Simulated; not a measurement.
# Stretching a chain: linear Cr chain

Runs of a linear Cr chain, by PBE; each point is a run of its own.

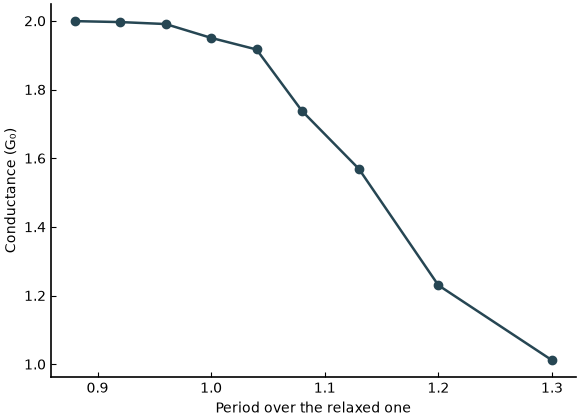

At the relaxed period the conductance is 1.95 G₀; squeezed to 0.88 of it the chain has 2.00 and drawn out to 1.30 it has 1.01. Single conductances are uncertain: the largest of the program's own error estimates, for resonances and band edges, reaches 14 %, and others add to it. The atoms stay evenly spaced along the axis here, where a real chain might bend, pair up or break. The values count the open channels of a perfect chain, without contacts. Thermal smearing or an odd number of channels over both spins keeps some of them from being whole numbers.

| Period over the relaxed one | Conductance (G₀) |
| --- | --- |
| 0.88 | 2.0 |
| 0.92 | 2.0 |
| 0.96 | 2.0 |
| 1 | 2.0 |
| 1.04 | 1.9 |
| 1.08 | 1.7 |
| 1.13 | 1.6 |
| 1.2 | 1.2 |
| 1.3 | 1.0 |

Unless a measurement is named, the values are calculated.

Measured cost of this study's runs, whether or not they are used above (SCF and transmission, PBE, spin-polarised, Cr, 1 atom, cutoff 420 eV), all on 4 threads of Arm Neoverse V1, shared host:

| k-mesh | wall time |
| --- | --- |
| 1×1×33 | 28 s |
| 1×1×32 | 26 s |
| 1×1×31 | 20 s |
| 1×1×29 | 19 s |
| 1×1×28 | 14 s |
| 1×1×27 | 13 s |
| 1×1×26 | 14 s |
| 1×1×25 | 18 s |
| 1×1×23 | 17 s |
